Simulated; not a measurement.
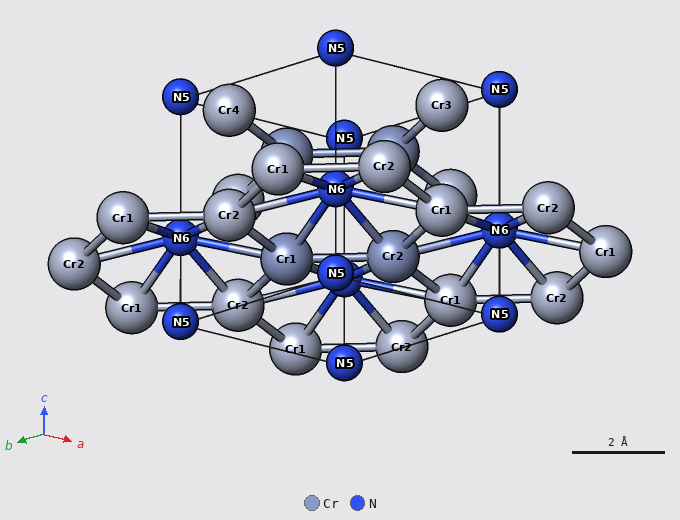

Fig. 1: The structure as given in the input (ball-and-stick view of the cell of the calculation, seen at an oblique angle; neighbours outside the cell are drawn fainter; atoms are numbered from 1 in the order of the input).

# Run report: Cr2N, geometry relaxation (part 1 of 3)

The run: geometry relaxation of Cr2N (P6mm, 6 atoms in the cell). Method and program: DFT PBE, scalar-relativistic, plane waves, PAW, spin-polarised.

The structure was made by a generator, so it may or may not be a known phase. Figures and captions count atoms from 1; the log counts them from 0 in places.

Input:
```yaml
crystal:
  lattice:
    - [4.02128158, 0.0, 0.0]
    - [-2.01064079, 3.48253201, 0.0]
    - [0.0, 0.0, 5.62086459]
  atoms:
    - { symbol: Cr, position: [0.33333333, 0.66666667, 0.28110741], spin: 3.0 }
    - { symbol: Cr, position: [0.66666667, 0.33333333, 0.28110741], spin: 3.0 }
    - { symbol: Cr, position: [0.33333333, 0.66666667, 0.74797731], spin: 3.0 }
    - { symbol: Cr, position: [0.66666667, 0.33333333, 0.74797731], spin: 3.0 }
    - { symbol: "N", position: [0.0, 0.0, 0.01370796] }
    - { symbol: "N", position: [0.0, 0.0, 0.38732928] }
basis:
  ecutwfc: 420
kpoints:
  mp_grid: { grid: [6, 6, 4] }
hamiltonian:
  xc: pbe
scf:
  occupations: { method: gaussian, width: 0.1 }
  lower_state_search: "off"
output:
  forces: true
  stress: true
  eigenvalues: true
  populations: true
magnetization:
  spin_polarized: true
relax:
  adjacent_minimum: "off"
  f_tol: 0.04
  max_steps: 70
  cell: { stress_tol: 0.4 }
```

Run on 1 thread of Intel Xeon @ 2.70GHz, 189 GiB of memory available, shared host.

Run as:
```bash
dft run input.yaml --threads 1 --pin off --max-ram 2560MiB --backend cpu --events-out ev --progress --plain --runs-dir out
```

Log:
```
Engine: dft, x86_64-unknown-linux-gnu
Pseudopotentials: kind: paw
Pseudopotential: Cr, paw, valence charge 14, recommended cutoff 420 eV (normal), Cr.paw
Pseudopotential: N, paw, valence charge 5, recommended cutoff 420 eV (normal), N.paw
Functional definition: PBE
  parameter kappa = 0.804
  parameter beta = 0.06672455060314922
  exchange = pbe_x(kappa = kappa, mu = beta*pi^2/3)
  correlation = pbe_c(beta = beta)
Crystal: 6 atoms, lattice volume = 78.716 Å³
Basis set: ecut = 420 eV, 1531 PW (Γ), exchange–correlation on 54×54×80 points (8 copies of the dense FFT grid, shifted against one another)
Bands: 47, of which v1, the nominal top of the filled ones, is band 33 counted from 1 (32 counted from 0)
Symmetry: 12 space group operations
Space group: P6mm (ITA 183), of the structure as read, at distance tolerance 4.3e-5 Å
Magnetic group: BNS 183.185 (UNI 1415), of the structure as read, at distance tolerance 4.3e-5 Å
k-points: 21 of 144 (time reversal used)
Non-local potential: Cr, projectors of the file, l = 0: 3, l = 1: 2, l = 2: 3, l = 3: 1
Non-local potential: N, projectors of the file, l = 0: 2, l = 1: 2, l = 2: 1
PAW form: soft (Blöchl's): semilocal exchange-correlation on the pseudo side does not see the compensation charge
PAW one-centre angular grid: Cr, 590 points (default); XC on 64 Gauss nodes
PAW one-centre angular grid: N, 110 points (default); XC on 64 Gauss nodes
Initial density: superposition of atomic densities (chi_scale 0.1, normalization cell, long waves kept (reshape's long-wave potential 0.16 eV rms))
Starting moments: Σ|m| = 12 μB on 4 of 6 sites
Initial wavefunctions: pseudopotential atomic-orbital guess
Functional: x = pbe(κ = 0.804, μ = 0.2195149727645171), c = pbe(β = 0.06672455060314922)
SCF iter   1: F=—  HF=-14269.797984 eV  |F-HF|=—  |Δ(HF+E_count)|=         —  Δρ=1.19e-1 (↑1.19e-1 ↓9.57e-2)  dr2=6.03e1  dr2_m=2.38e0  M=7.705 μB ∫|m|=8.065 μB  β_m=0.30  ethr=3.10e-3  ⟨swp⟩=5.0  Hψ=5843  notcnv=0
preconditioner: auto → Kerker (q_TF=auto, 2.649 Å⁻¹)  [metal: Δε(μ)=0.032 eV  Ē_g=5.804 eV  σ=0.100 eV  W_gap=0.18  n_scr=22 (ndim 8)  ℏωp=24.4 eV  f_vac=0.000  D(μ)=6.82/eV (n_scr^D=96)]
spin=Collinear: Kerker preconditioning applied to the charge; magnetization (m = ρ↑ − ρ↓) channel mixes plain (no charge-response kernel on spin).
SCF iter   2: F=—  HF=-14271.670749 eV  |F-HF|=—  |Δ(HF+E_count)|=    1.87e0  Δρ=1.79e-1 (↑1.79e-1 ↓1.33e-1)  dr2=1.25e2  dr2_m=2.10e0  M=8.357 μB ∫|m|=8.529 μB  β_m=0.30  ethr=3.10e-3  ⟨swp⟩=2.7  Hψ=4051  notcnv=0  defer=141
SCF iter   3: F=—  HF=-14267.301842 eV  |F-HF|=—  |Δ(HF+E_count)|=    4.37e0  Δρ=8.57e-2 (↑8.57e-2 ↓5.97e-2)  dr2=1.20e1  dr2_m=2.70e0  M=7.244 μB ∫|m|=7.518 μB  β_m=0.30  ethr=3.10e-3  ⟨swp⟩=2.7  Hψ=4536  notcnv=0  defer=140
Mixer restart at iter 3: flushing history
spin-set hold released at iteration 3 (the charge has settled, or the pull on large starting moments outlasts its swing): the magnetisation degrees of freedom join the quasi-Newton model from the next iteration; the mixer history was flushed
SCF iter   4: F=—  HF=-14268.176655 eV  |F-HF|=—  |Δ(HF+E_count)|=   8.75e-1  Δρ=1.04e-1 (↑1.04e-1 ↓8.15e-2)  dr2=4.01e1  dr2_m=1.24e0  M=7.396 μB ∫|m|=7.663 μB  β_m=0.17  ethr=3.10e-3  ⟨swp⟩=2.5  Hψ=3959  notcnv=0  defer=150  recentre
SCF iter   5: F=—  HF=-14267.621830 eV  |F-HF|=—  |Δ(HF+E_count)|=   5.55e-1  Δρ=8.20e-2 (↑8.20e-2 ↓6.42e-2)  dr2=1.90e1  dr2_m=2.01e0  M=6.824 μB ∫|m|=7.080 μB  β_m=0.05  ethr=3.10e-3  ⟨swp⟩=2.7  Hψ=3897  notcnv=0  defer=132
SCF iter   6: F=—  HF=-14267.311037 eV  |F-HF|=—  |Δ(HF+E_count)|=   3.11e-1  Δρ=6.21e-2 (↑6.21e-2 ↓4.72e-2)  dr2=1.32e0  dr2_m=1.99e0  M=6.102 μB ∫|m|=6.373 μB  β_m=0.04  ethr=3.10e-3  ⟨swp⟩=2.4  Hψ=2894  notcnv=0  defer=128
SCF iter   7: F=—  HF=-14267.504534 eV  |F-HF|=—  |Δ(HF+E_count)|=   1.93e-1  Δρ=4.70e-2 (↑4.50e-2 ↓4.70e-2)  dr2=1.36e0  dr2_m=1.39e0  M=5.586 μB ∫|m|=5.876 μB  β_m=0.14  ethr=2.00e-3  ⟨swp⟩=2.2  Hψ=2718  notcnv=0  defer=135
SCF iter   8: F=—  HF=-14268.144563 eV  |F-HF|=—  |Δ(HF+E_count)|=   6.40e-1  Δρ=3.17e-2 (↑2.62e-2 ↓3.17e-2)  dr2=4.71e-1  dr2_m=4.60e-1  M=3.876 μB ∫|m|=4.095 μB  β_m=0.57  ethr=2.00e-3  ⟨swp⟩=2.1  Hψ=2993  notcnv=0  defer=140
SCF iter   9: F=—  HF=-14268.150013 eV  |F-HF|=—  |Δ(HF+E_count)|=   5.45e-3  Δρ=2.82e-2 (↑2.42e-2 ↓2.82e-2)  dr2=2.89e-1  dr2_m=4.40e-1  M=3.564 μB ∫|m|=3.766 μB  β_m=0.58  ethr=7.14e-4  ⟨swp⟩=2.4  Hψ=3447  notcnv=0  defer=132
SCF iter  10: F=—  HF=-14268.380541 eV  |F-HF|=—  |Δ(HF+E_count)|=   2.31e-1  Δρ=1.37e-2 (↑1.37e-2 ↓1.08e-2)  dr2=2.03e-1  dr2_m=8.30e-2  M=2.234 μB ∫|m|=2.330 μB  β_m=0.79  ethr=4.39e-4  ⟨swp⟩=2.1  Hψ=3082  notcnv=0  defer=132
SCF iter  11: F=—  HF=-14268.393702 eV  |F-HF|=—  |Δ(HF+E_count)|=   1.32e-2  Δρ=1.20e-2 (↑1.20e-2 ↓9.68e-3)  dr2=1.98e-1  dr2_m=5.37e-2  M=1.911 μB ∫|m|=1.971 μB  β_m=0.84  ethr=3.08e-4  ⟨swp⟩=2.3  Hψ=3034  notcnv=0  defer=153
SCF iter  12: F=—  HF=-14268.423575 eV  |F-HF|=—  |Δ(HF+E_count)|=   2.99e-2  Δρ=5.56e-3 (↑5.56e-3 ↓4.36e-3)  dr2=7.51e-2  dr2_m=7.39e-3  M=1.120 μB ∫|m|=1.182 μB  β_m=0.82  ethr=3.00e-4  ⟨swp⟩=2.2  Hψ=2937  notcnv=0  defer=148
SCF iter  13: F=—  HF=-14268.423376 eV  |F-HF|=—  |Δ(HF+E_count)|=   1.99e-4  Δρ=3.42e-3 (↑3.22e-3 ↓3.42e-3)  dr2=1.04e-2  dr2_m=5.89e-3  M=0.954 μB ∫|m|=1.012 μB  β_m=0.91  ethr=1.14e-4  ⟨swp⟩=1.7  Hψ=2223  notcnv=0  defer=142
SCF iter  14: F=—  HF=-14268.429433 eV  |F-HF|=—  |Δ(HF+E_count)|=   6.06e-3  Δρ=2.62e-3 (↑2.62e-3 ↓2.62e-3)  dr2=8.21e-3  dr2_m=3.74e-3  M=0.786 μB ∫|m|=0.837 μB  β_m=0.88  ethr=1.58e-5  ⟨swp⟩=2.0  Hψ=2552  notcnv=0  defer=143
SCF iter  15: F=—  HF=-14268.437272 eV  |F-HF|=—  |Δ(HF+E_count)|=   7.84e-3  Δρ=1.85e-3 (↑1.42e-3 ↓1.85e-3)  dr2=6.45e-3  dr2_m=8.21e-4  M=0.351 μB ∫|m|=0.390 μB  β_m=0.96  ethr=1.24e-5  ⟨swp⟩=2.0  Hψ=2954  notcnv=0  defer=144
SCF iter  16: F=—  HF=-14268.438189 eV  |F-HF|=—  |Δ(HF+E_count)|=   9.17e-4  Δρ=1.67e-3 (↑1.67e-3 ↓7.86e-4)  dr2=4.56e-3  dr2_m=4.81e-4  M=0.232 μB ∫|m|=0.259 μB  β_m=0.83  ethr=9.77e-6  ⟨swp⟩=2.0  Hψ=2420  notcnv=0  defer=149
SCF iter  17: F=—  HF=-14268.438741 eV  |F-HF|=—  |Δ(HF+E_count)|=   5.52e-4  Δρ=6.81e-4 (↑4.58e-4 ↓6.81e-4)  dr2=6.82e-4  dr2_m=1.32e-4  M=0.083 μB ∫|m|=0.101 μB  β_m=0.91  ethr=6.91e-6  ⟨swp⟩=2.0  Hψ=2275  notcnv=0  defer=149
SCF iter  18: F=—  HF=-14268.438907 eV  |F-HF|=—  |Δ(HF+E_count)|=   1.66e-4  Δρ=4.04e-4 (↑4.04e-4 ↓2.22e-4)  dr2=3.67e-4  dr2_m=3.04e-5  M=0.003 μB ∫|m|=0.031 μB  β_m=0.96  ethr=1.03e-6  ⟨swp⟩=2.0  Hψ=2465  notcnv=0  defer=147
SCF iter  19: F=—  HF=-14268.438926 eV  |F-HF|=—  |Δ(HF+E_count)|=   1.91e-5  Δρ=2.02e-4 (↑2.02e-4 ↓8.08e-5)  dr2=3.69e-5  dr2_m=9.64e-6  M=-0.000 μB ∫|m|=0.021 μB  β_m=0.94  ethr=5.57e-7  ⟨swp⟩=2.1  Hψ=2221  notcnv=0  defer=147
SCF iter  20: F=—  HF=-14268.438798 eV  |F-HF|=—  |Δ(HF+E_count)|=   1.29e-4  Δρ=1.12e-4 (↑1.12e-4 ↓6.35e-5)  dr2=1.87e-5  dr2_m=3.19e-6  M=-0.008 μB ∫|m|=0.013 μB  β_m=0.97  ethr=5.59e-8  ⟨swp⟩=2.0  Hψ=2581  notcnv=0  defer=147
SCF iter  21: F=—  HF=-14268.438801 eV  |F-HF|=—  |Δ(HF+E_count)|=   3.07e-6  Δρ=9.47e-5 (↑6.26e-5 ↓9.47e-5)  dr2=2.00e-5  dr2_m=1.52e-6  M=-0.007 μB ∫|m|=0.010 μB  β_m=0.96  ethr=2.84e-8  ⟨swp⟩=2.0  Hψ=2427  notcnv=0  defer=147
SCF iter  22: F=—  HF=-14268.438801 eV  |F-HF|=—  |Δ(HF+E_count)|=   3.10e-7  Δρ=7.10e-5 (↑1.98e-5 ↓7.10e-5)  dr2=8.61e-6  dr2_m=8.15e-7  M=-0.006 μB ∫|m|=0.007 μB  β_m=0.98  ethr=2.84e-8  ⟨swp⟩=1.6  Hψ=2059  notcnv=0  defer=147
SCF iter  23: F=—  HF=-14268.438802 eV  |F-HF|=—  |Δ(HF+E_count)|=   1.09e-6  Δρ=4.27e-5 (↑4.27e-5 ↓3.30e-5)  dr2=3.75e-6  dr2_m=2.55e-7  M=-0.003 μB ∫|m|=0.004 μB  β_m=0.80  ethr=1.30e-8  ⟨swp⟩=2.0  Hψ=2314  notcnv=0  defer=147
SCF iter  24: F=—  HF=-14268.438802 eV  |F-HF|=—  |Δ(HF+E_count)|=   7.14e-8  Δρ=3.75e-5 (↑3.75e-5 ↓2.02e-5)  dr2=2.86e-6  dr2_m=8.84e-8  M=-0.003 μB ∫|m|=0.003 μB  β_m=0.65  ethr=5.68e-9  ⟨swp⟩=2.0  Hψ=2484  notcnv=0  defer=147
SCF iter  25: F=—  HF=-14268.438802 eV  |F-HF|=—  |Δ(HF+E_count)|=   2.05e-7  Δρ=1.02e-5 (↑1.02e-5 ↓6.37e-6)  dr2=1.28e-7  dr2_m=3.40e-8  M=-0.001 μB ∫|m|=0.001 μB  β_m=0.79  ethr=4.34e-9  ⟨swp⟩=2.0  Hψ=2362  notcnv=0  defer=147
SCF iter  26: F=—  HF=-14268.438802 eV  |F-HF|=—  |Δ(HF+E_count)|=   4.55e-8  Δρ=1.10e-5 (↑1.10e-5 ↓1.04e-5)  dr2=5.48e-7  dr2_m=1.37e-8  M=-0.000 μB ∫|m|=0.001 μB  β_m=0.79  ethr=1.52e-10  ⟨swp⟩=8.7  Hψ=6448  notcnv=0
iter 27 did not close the SCF: its close was put off for a magnetic moment that had not settled (scf_convergence_deferred on its scf_iter line)
SCF iter  27: F=-14268.438802 eV  HF=-14268.438802 eV  |F-HF|=6.85e-9  |Δ(HF+E_count)|=   1.65e-8  Δρ=3.45e-6 (↑2.50e-6 ↓3.45e-6)  dr2=1.10e-8  dr2_m=4.84e-9  M=0.000 μB ∫|m|=0.000 μB  β_m=0.89  ethr=1.52e-10  ⟨swp⟩=2.0  Hψ=5149  notcnv=0
iter 28 did not close the SCF: its close was put off for a magnetic moment that had not settled (scf_convergence_deferred on its scf_iter line)
SCF iter  28: F=-14268.438802 eV  HF=-14268.438802 eV  |F-HF|=4.30e-9  |Δ(HF+E_count)|=   3.93e-9  Δρ=2.00e-6 (↑2.00e-6 ↓1.95e-6)  dr2=5.24e-9  dr2_m=1.68e-9  M=0.000 μB ∫|m|=0.000 μB  β_m=0.95  ethr=1.67e-11  ⟨swp⟩=1.0  Hψ=4846  notcnv=0
iter 29 did not close the SCF: its close was put off for a magnetic moment that had not settled (scf_convergence_deferred on its scf_iter line)
SCF iter  29: F=-14268.438802 eV  HF=-14268.438802 eV  |F-HF|=3.68e-9  |Δ(HF+E_count)|=   1.93e-9  Δρ=1.39e-6 (↑1.18e-6 ↓1.39e-6)  dr2=4.21e-9  dr2_m=4.53e-10  M=0.000 μB ∫|m|=0.000 μB  β_m=0.90  ethr=7.93e-12  ⟨swp⟩=1.0  Hψ=4710  notcnv=0
SCF iter  30: F=-14268.438802 eV  HF=-14268.438802 eV  |F-HF|=5.17e-10  |Δ(HF+E_count)|=  2.89e-10  Δρ=4.46e-7 (↑4.46e-7 ↓2.81e-7)  dr2=5.32e-10  dr2_m=2.63e-11  M=0.000 μB ∫|m|=0.000 μB  ethr=6.38e-12  ⟨swp⟩=1.0  Hψ=4685  notcnv=0
WARN: the starting moments were not kept: the SCF closed with an absolute magnetisation of 3.9e-5 μB, where they sum to 12 μB in size (4 sites). That is at most 0.1 of that sum. Measured as dr2_m measures the in/out step, that magnetisation stands 3.1e-10 eV from none, at or under the dr2_threshold of 1.0e-7 eV: it is no larger than a step whose dr2_m would equal this threshold. The system may hold no moment; this SCF shows only that its start led to no more than that. To try another start: raise the starting moments (crystal.atoms[].spin, magnetization.per_species, magnetization.initial_magnetization, or on a non-collinear deck that types none of these the spinor_matrix: blocks that start its atoms; where the total moment is fixed, keep their sum and leave initial_magnetization as it is; typed ones take the place of any that the run laid by itself, positive ones on a crystal's lanthanoids without a Hubbard term where scf.initial_density.shell_occupations: [] is typed) or, if the notice of its spin-set hold's release reads "site moments contracting" or "site moments show no strong build", lengthen the hold (scf.mixing.spin_hold: { on: { confirm: 4 } }). Each may lead to a state that holds a moment. A second SCF, from the converged charge density, with the starting moments and any scf.initial_density.shell_occupations laid on it anew, would have followed, and was not run: the deck does not ask for one (magnetization.retry_lost_moments is false, the default). To let it run, set magnetization.retry_lost_moments: true and run the deck again, where that key's refused combinations let it; where memory then withholds it, that run's warning says so.
SCF 1 converged in 30 iterations: F = -14268.438802 eV  dr2 = 5.32e-10
  greatest PAW one-centre occupation: 1.000 electrons in one spin orbital (limit 2), on the Cr atom at site 3 (counted from 0), in its partial waves of l = 0
relax step   1: F+E_penalty+E_count = -14268.43880191 eV  Δ(F+E_penalty+E_count) = +0.000e0 eV  max|allowed force component| = 1.237e0 eV/Å  Δτ_max = 0.0000 Å  P = -26.497 GPa  Ω = 78.716 Å³  (30 SCF iters, dr2 threshold 1.00e-7 eV, accepted)
Crystal: 6 atoms, lattice volume = 69.920 Å³
Basis set: ecut = 420 eV, 1397 PW (Γ), exchange–correlation on 54×54×80 points (8 copies of the dense FFT grid, shifted against one another)
Initial density: handed on by an earlier stage of this run
Starting moments: Σ|m| = 12 μB on 4 of 6 sites; this step starts from the density that it was given
Initial wavefunctions: those handed on with the density
iter 1 solved again at ethr=2.37e-4 eV; its pass at ethr=3.10e-3 eV (dr2=1.56e-1 eV) is discarded
```

Time and hardware: the PBE cell relaxation behind this (6 atoms in its input) took 4.6 min of wall time on one thread of Intel Xeon at 2.7 GHz. The machine was shared with other jobs. The program was a development build.
